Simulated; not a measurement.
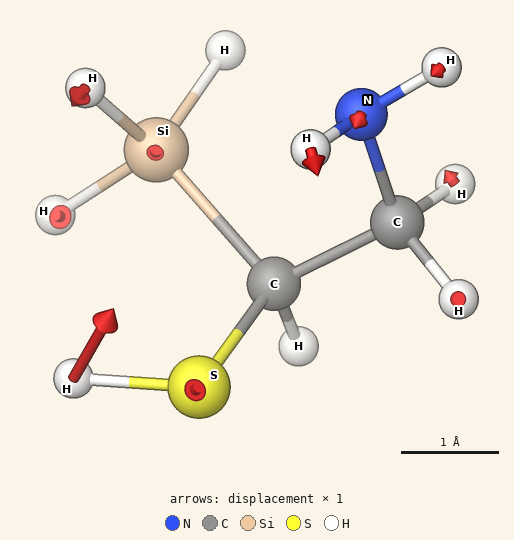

This is a relaxation of C₂H₉NSSi. The starting structure is drawn; red arrows show the displacements, at their true length. The two geometries are superimposed by the best rigid fit.

The picture is a ball-and-stick view, seen at a tilt.

The start comes from PBE-D4/def2-SVP.

All numbers below come from an electronic-structure code, RKS PBE0-D4/def2-TZVP. Set-up: force threshold 0.005 eV/Å; at most 150 steps.

Atoms of which element are displaced furthest, and by how much?

Answer. Hydrogen: up to 1.15 Å, against 0.29 Å for sulfur.

What happened in the run?

Answer. The atom that moves furthest after the best rigid fit is an H atom (1.15 Å). By element the largest moves are H 1.15 Å, S 0.29 Å, N 0.21 Å, Si 0.17 Å, C 0.07 Å. Near-neighbour distances that change, for instance: C–S 1.856 → 1.820 Å, C–Si 1.917 → 1.892 Å, H–Si 1.512 → 1.488 Å, C–H 1.122 → 1.100 Å. Bond angles that change, for instance: C–C–S 108.4° → 113.1°, S–C–H 108.2° → 103.8°, C–C–Si 109.6° → 112.4°. Among other motions, groups turn about C–S by about 70°. After 15 accepted moves (17 points after the start) the energy has fallen by 10.7 kJ/mol. The largest force component goes from 0.67 to 0.0028 eV/Å. The line search rejected the trial steps at points 11, 13 of the run, counted from 0.

Timing: a run of the PBE0-D4/def2-TZVP relaxation behind this (14 atoms in its input) took 62 s of wall time on 4 threads of Intel Xeon Platinum 8488C. Command: `dft run in.yaml --threads 4 --pin off --events-out ev --progress --plain --max-ram 10444MiB`. The host was shared, and the program was a development build.
